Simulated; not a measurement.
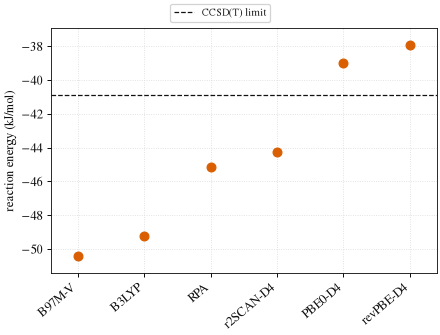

Electronic reaction energy of CH₅ClGe (Cl[CH2][GeH3]) + BH₃O (BO) → BGeH₅O (B[O][GeH3]) + CH₃Cl (CCl) (SMILES in brackets) at several levels (functionals in def2-TZVPP unless a basis is named), isolated molecules at PBE0-D4 triple-zeta geometries, minima by their frequencies, no zero-point or thermal terms. The line is frozen-core CCSD(T) at the basis limit (MP2 extrapolated from triple and quadruple zeta, plus CCSD(T) less MP2 in a smaller set). RPA holds a correlation term that converges slowly with the basis, so part of the distance to the limit is basis error. No dispersion term is added to B3LYP.

What range do the values span, the line included?

From −50.4 kJ/mol (B97M-V) to −37.9 kJ/mol (revPBE-D4).

What do zero-point energy and temperature add?

Zero-point change −0.5 kJ/mol; at 298.15 K and 1 bar the CCSD(T) limit plus thermal terms gives an enthalpy of reaction of −41.2 and a free energy of −40.3 kJ/mol (harmonic PBE0-D4 modes, ideal gas).

Caveats: no scalar relativity up to krypton; outer-core shells are correlated without core-valence functions, which makes the correlated values less sure.
